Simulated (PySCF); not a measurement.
# [NH3]+ (SMILES [NH3+]): NEVPT2(3,3)/SBKJC (core potential)

Aim: the energy change on altering one bond length of [NH3]+ at NEVPT2(3,3)/SBKJC (core potential), from 2 runs. The job is set up through a Python script.

The results are computed with PySCF 2.14.0.

12 further runs of the same task are left out: 1 that didn't finish, 11 set aside as unsound or not needed.

## Step 1: Starting point

[NH3]+: 4 atoms, total charge +1, spin state doublet. SMILES: `[NH3+]`. Geometry: relaxed at GFN2-xTB.

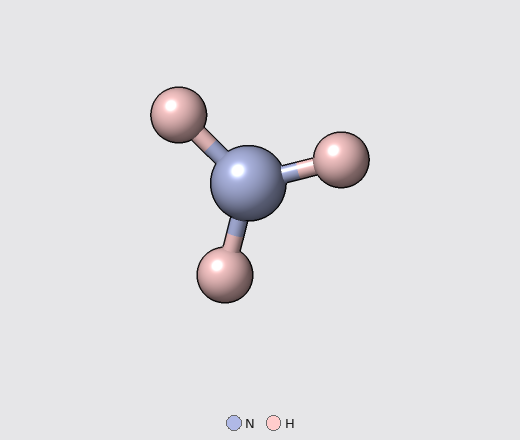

The structure, seen from a chosen angle (nitrogen light blue, hydrogen pink).

## Step 2: The energy at NEVPT2(3,3)/SBKJC (core potential)

File job.py:

```python
import numpy
from pyscf import gto, scf, mp, mcscf, mrpt

molecule = gto.M(
    atom='''
N      0.000140    -0.000820    -0.000330
H      0.510700    -0.238750     0.859300
H     -0.995460    -0.239520    -0.089810
H      0.484620     0.479080    -0.769160
''',
    verbose=3,
    ecp={'N': 'sbkjc'},
    charge=1,
    basis='sbkjc',
    max_memory=1860,
    spin=1,
)

mf = scf.ROHF(molecule)
mf.conv_tol = 1e-10
mf.kernel()
if not mf.converged:
    mf = mf.newton().run(mf.mo_coeff, mf.mo_occ)

pt = mp.MP2(scf.addons.convert_to_uhf(mf)).run()
noons, natorbs = mcscf.addons.make_natural_orbitals(pt)
print('natural occupations', numpy.round(noons[:40], 4))
cas = mcscf.CASSCF(mf, 3, 3)
cas.fix_spin_(ss=0.75)
cas.natorb = True
cas.kernel(natorbs)
e_pt2 = mrpt.NEVPT(cas).kernel()
energy = cas.e_tot + e_pt2
print('E = %.10f Eh' % energy)
```

Run with:

```console
$ OMP_NUM_THREADS=1 python job.py
```

The log of the run:

```text
converged SCF energy = -11.0852740715828
E(UMP2) = -11.1611639584615  E_corr = -0.0758898868787002
E(SCS-UMP2) = -11.1651289068837  E_corr = -0.0798548353008646
natural occupations [1.9909e+00 1.9820e+00 1.9820e+00 9.9540e-01 1.4100e-02 1.4100e-02
 1.0000e-02 5.1000e-03 2.3000e-03 2.3000e-03 1.1000e-03 3.0000e-04
 3.0000e-04 1.0000e-04]
CASSCF energy = -11.0965868272827
CASCI E = -11.0965868272827  E(CI) = -4.74230080137629  S^2 = 0.7500000
Sr    (-1)',   E = -0.00428943753324
Si    (+1)',   E = -0.00000001201413
Sijrs (0)  ,   E = -0.02338401986883
Sijr  (+1) ,   E = -0.00081148104816
Srsi  (-1) ,   E = -0.01284409494609
Srs   (-2) ,   E = -0.00331675068696
Sij   (+2) ,   E = -0.00075037646561
Sir   (0)' ,   E = -0.02532090708805
Nevpt2 Energy = -0.070717079651068
E = -11.1673039069 Eh
```

Wall time 1.1 s (1 thread of Intel Xeon Platinum 8259CL at 2.50GHz (Skylake/Cascade Lake), shared host); peak memory 0.12 GiB.

## Step 3: The distorted shape

File calc.py:

```python
import numpy
from pyscf import gto, scf, mp, mcscf, mrpt

mol = gto.Mole()
mol.atom = [
    ('N', (0.796628, 0.190142, 0.071255)),
    ('H', (1.307188, -0.047788, 0.930885)),
    ('H', (-0.995460, -0.239520, -0.089810)),
    ('H', (1.281108, 0.670042, -0.697575)),
]
mol.verbose = 3
mol.max_memory = 1860
mol.spin = 1
mol.charge = 1
mol.basis = 'sbkjc'
mol.ecp = {'N': 'sbkjc'}
mol.build()

hf = mol.ROHF()
hf.conv_tol = 1e-10
hf.kernel()
if not hf.converged:
    hf = hf.newton().run(hf.mo_coeff, hf.mo_occ)

pt = mp.MP2(scf.addons.convert_to_uhf(hf)).run()
noons, natorbs = mcscf.addons.make_natural_orbitals(pt)
print('natural occupations', numpy.round(noons[:40], 4))
cas = mcscf.CASSCF(hf, 3, 3)
cas.fix_spin_(ss=0.75)
cas.natorb = True
cas.kernel(natorbs)
e_pt2 = mrpt.NEVPT(cas).kernel()
e_tot = cas.e_tot + e_pt2
print('E(%s) = %.9f' % ('NEVPT2', e_tot))
```

Run with:

```console
$ OMP_NUM_THREADS=1 python calc.py
```

The log of the run:

```text
converged SCF energy = -10.931080143094
E(UMP2) = -11.0245630632384  E_corr = -0.0934829201443997
E(SCS-UMP2) = -11.0292116854626  E_corr = -0.0981315423685385
natural occupations [1.9893e+00 1.9788e+00 1.9522e+00 9.9370e-01 4.3300e-02 1.7000e-02
 1.1700e-02 6.9000e-03 2.7000e-03 2.4000e-03 1.4000e-03 4.0000e-04
 2.0000e-04 1.0000e-04]
CASSCF energy = -10.9782238327703
CASCI E = -10.9782238327703  E(CI) = -4.11044027433743  S^2 = 0.7500000
Sr    (-1)',   E = -0.00374698104543
Si    (+1)',   E = -0.00019564703189
Sijrs (0)  ,   E = -0.02773112331076
Sijr  (+1) ,   E = -0.00182456427116
Srsi  (-1) ,   E = -0.01495526137041
Srs   (-2) ,   E = -0.00201934710471
Sij   (+2) ,   E = -0.00013715659123
Sir   (0)' ,   E = -0.01271926845264
Nevpt2 Energy = -0.063329349178219
E(NEVPT2) = -11.041553182
```

Wall time 0.93 s (1 thread of Intel Xeon Platinum 8259CL at 2.50GHz (Skylake/Cascade Lake), shared host); peak memory 0.12 GiB.

## Step 4: Outcome

Level: NEVPT2(3,3)/SBKJC (core potential).

```
                                                         quantity         value
                                        first shape: total energy  -11.16730 Eh
                                    distorted shape: total energy  -11.04155 Eh
energy change with the N1–H3 bond stretched from 1.028 to 1.850 Å      3.422 eV
```

In words: With the N1–H3 bond stretched from 1.028 to 1.850 Å the energy rises by 3.42 eV (330 kJ/mol). The first shape isn't relaxed at this level, so the change isn't measured from a minimum. Mulliken charges (distorted shape) of the mean-field density run from -0.47 on N1 to +0.61 on H3.
